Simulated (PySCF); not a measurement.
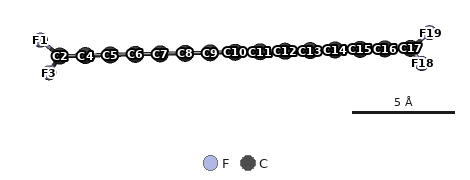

The input geometry (ball-and-stick view, seen at a tilt; atoms are numbered from 1 in the order of the input).

# C15F4: excited-state calculation

System: C15F4.
Method: TDA CAM-B3LYP/6-31G*, vertical, gas phase, core orbitals frozen in the response, virtual orbitals cut by energy (PySCF 2.14.0).

The geometry comes from this level: GFN2-xTB.

## The program's output
```
nearly dependent basis: matrix products in double precision
start: PBE on a coarse grid of 20165 points
cycle   1  E = -969.2745871471  dE =  3.807e+00  |g| = 1.144e+00  |ddm| = 2.868e+02
cycle   2  E = -966.6790687337  dE =  2.596e+00  |g| = 3.003e+00  |ddm| = 1.142e+01
cycle   3  E = -968.6849560346  dE = -2.006e+00  |g| = 1.476e+00  |ddm| = 9.169e+00
cycle   4  E = -969.4927154568  dE = -8.078e-01  |g| = 4.853e-01  |ddm| = 7.709e+00
cycle   5  E = -969.5020207339  dE = -9.305e-03  |g| = 5.194e-01  |ddm| = 1.657e+00
cycle   6  E = -969.5908046062  dE = -8.878e-02  |g| = 1.187e-01  |ddm| = 1.115e+00
cycle   7  E = -969.5938797030  dE = -3.075e-03  |g| = 6.342e-02  |ddm| = 3.123e-01
cycle   8  E = -969.5947909926  dE = -9.113e-04  |g| = 2.421e-02  |ddm| = 1.460e-01
cycle   9  E = -969.5942362444  dE =  5.547e-04  |g| = 3.521e-02  |ddm| = 1.482e-01
cycle  10  E = -969.5950211643  dE = -7.849e-04  |g| = 3.986e-03  |ddm| = 1.063e-01
final grid: 95488 points
cycle  11  E = -970.0163234029  dE = -1.877e-02  |g| = 1.192e-01  |ddm| = 2.158e+00
cycle  12  E = -970.0184876286  dE = -2.164e-03  |g| = 1.357e-01  |ddm| = 7.796e-01
cycle  13  E = -970.0218556814  dE = -3.368e-03  |g| = 2.042e-02  |ddm| = 5.553e-01
cycle  14  E = -970.0222828090  dE = -4.271e-04  |g| = 1.972e-02  |ddm| = 1.912e-01
cycle  15  E = -970.0225896419  dE = -3.068e-04  |g| = 7.693e-03  |ddm| = 9.957e-02
cycle  16  E = -970.0226632771  dE = -7.364e-05  |g| = 4.960e-03  |ddm| = 4.269e-02
cycle  17  E = -970.0226751233  dE = -1.185e-05  |g| = 2.167e-03  |ddm| = 2.217e-02
cycle  18  E = -970.0226805116  dE = -5.388e-06  |g| = 1.048e-03  |ddm| = 1.442e-02
cycle  19  E = -970.0226812231  dE = -7.115e-07  |g| = 5.812e-04  |ddm| = 7.648e-03
cycle  20  E = -970.0226814421  dE = -2.190e-07  |g| = 2.012e-04  |ddm| = 3.828e-03
cycle  21  E = -970.0226814603  dE = -1.823e-08  |g| = 1.102e-04  |ddm| = 1.073e-03
cycle  22  E = -970.0226814673  dE = -6.959e-09  |g| = 3.462e-05  |ddm| = 1.110e-03
converged SCF energy = -970.0226814673

Static polarisability (au): isotropic 559.952, principal 46.947 47.253 1585.656

Singlet excitations
state   eV       nm        f      main configurations
  1   1.4812    837.1   0.00001   H-1->L 0.47, H->L+1 0.47
  2   1.5632    793.1   0.00000   H->L 0.51, H-1->L+1 0.43
  3   2.1161    585.9   0.00000   H-1->L+1 0.52, H->L 0.45
  4   2.7678    448.0   0.00000   H-3->L 0.30, H-2->L+1 0.30, H->L+3 0.18
  5   2.8584    433.8   0.00071   H-2->L 0.34, H-3->L+1 0.29, H->L+2 0.18
  6   3.3685    368.1   1.01121   H-3->L+1 0.30, H-2->L 0.25, H-1->L+3 0.16

Triplet excitations (Tamm-Dancoff, eV): 0.9970 1.1364
```

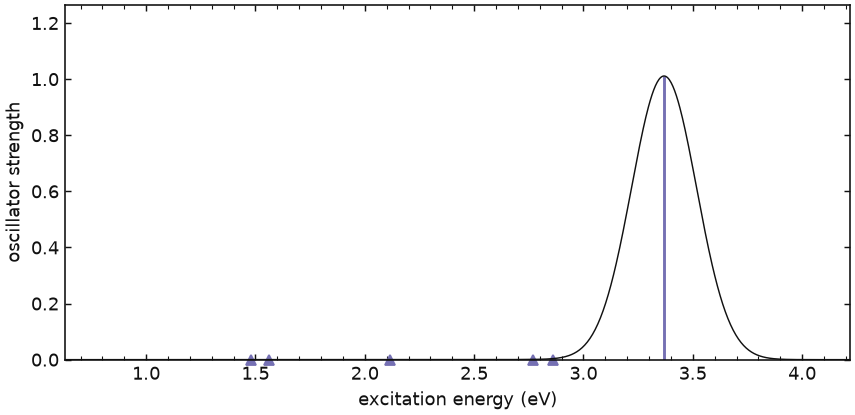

Computed excitations as sticks (degenerate states added up, dark ones marked on the axis), with a Gaussian envelope of 0.35 eV full width at half maximum, scaled to the tallest. Of the 6 states the lowest lies at 1.48 eV (f = 0.000); the strongest line is at 3.37 eV, or 368 nm (f = 1.011).

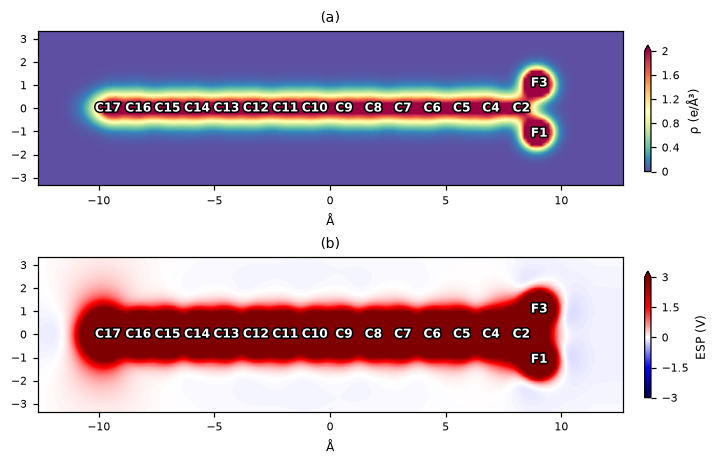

(a) electron density; (b) electrostatic potential on the plane of atoms F3, C2 and C4. C–F (1.33 Å): ρ is about 2.4 e/Å³ halfway. C–C (1.31 Å): ρ at the midpoint is about 2.4 e/Å³. The potential has no marked negative region in this plane.

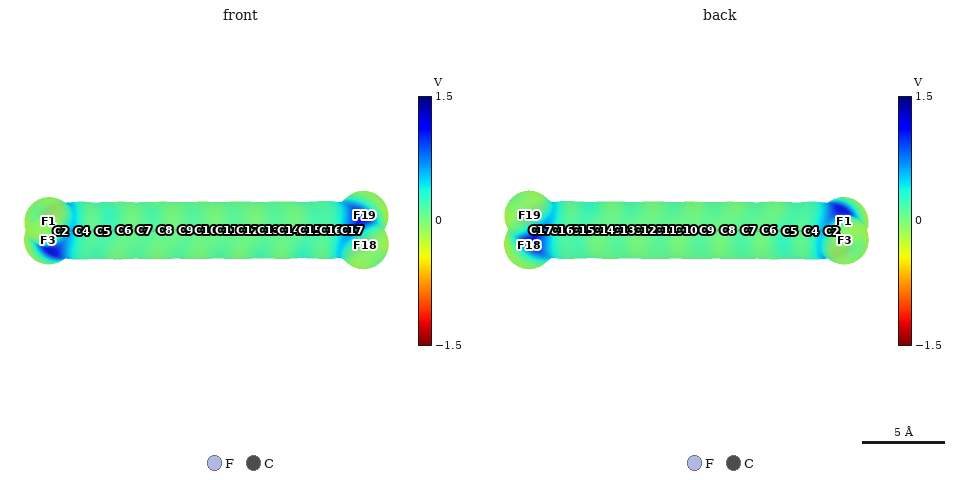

The molecular electrostatic potential painted on the density surface at 0.002 e/bohr³, seen at a tilt and from behind; red is negative and blue positive. A positive charge is drawn to the negative regions and a negative charge to the positive ones. Its dipole moment is zero.

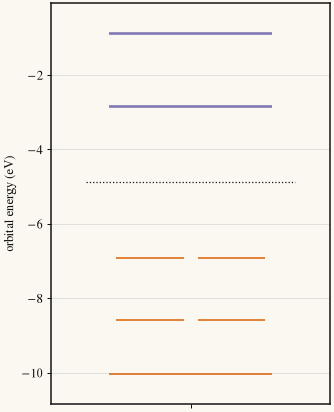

Orbital energies near the frontier; the dotted line parts filled from empty levels, and levels within 0.02 eV of each other stand side by side. Highest filled −6.91 eV, lowest empty −2.85 eV, 4.06 eV apart.

This output came from the following input.

## Input file
```
{"job": {"kind": "uv", "basis": "6-31G*", "grid": 1, "kgrid": 0, "vcut": 1.5, "nstates": 6, "ntriplets": 2, "tda": true, "delta": [], "pop": true, "xc": "CAM-B3LYP"}, "charge": 0, "multiplicity": 1}
F     -9.641114    -0.399870     1.551834
C     -8.874418    -1.007438     0.648588
F     -9.629716    -1.768995    -0.140142
C     -7.574670    -0.876958     0.552245
C     -6.320541    -0.748496     0.460827
C     -5.051191    -0.619325     0.369263
C     -3.791947    -0.493061     0.278424
C     -2.525819    -0.367144     0.186244
C     -1.263997    -0.241573     0.093975
C     -0.000107    -0.116493    -0.000205
C      1.263785     0.009641    -0.093273
C      2.525462     0.137052    -0.185945
C      3.791006     0.267429    -0.278999
C      5.049688     0.398672    -0.370547
C      6.319240     0.527085    -0.461709
C      7.574261     0.648450    -0.550991
C      8.873913     0.778560    -0.649207
F      9.771165    -0.003141    -0.052125
F      9.499121     1.712957    -1.362736
```

The first line tells a small driver script what to run in PySCF; the rest is the geometry in Å.

Run as:
```bash
OMP_NUM_THREADS=1 python <driver script> task.json out
```

## Key numbers

| quantity | value |
| --- | --- |
| outcome | converged |
| total energy | −970.022681 hartree |
| HOMO | −6.91 eV |
| LUMO | −2.85 eV |
| dipole moment | 0.00 D |
| mean polarisability | 559.95 a.u. |
| lowest singlet excitation | 1.48 eV |
| hardware | 1 CPU thread, shared host |
| wall time | 47 s |
| peak memory | 0.6 GiB |

Hardware used: one thread of Arm Neoverse V1. The machine was shared with other jobs.
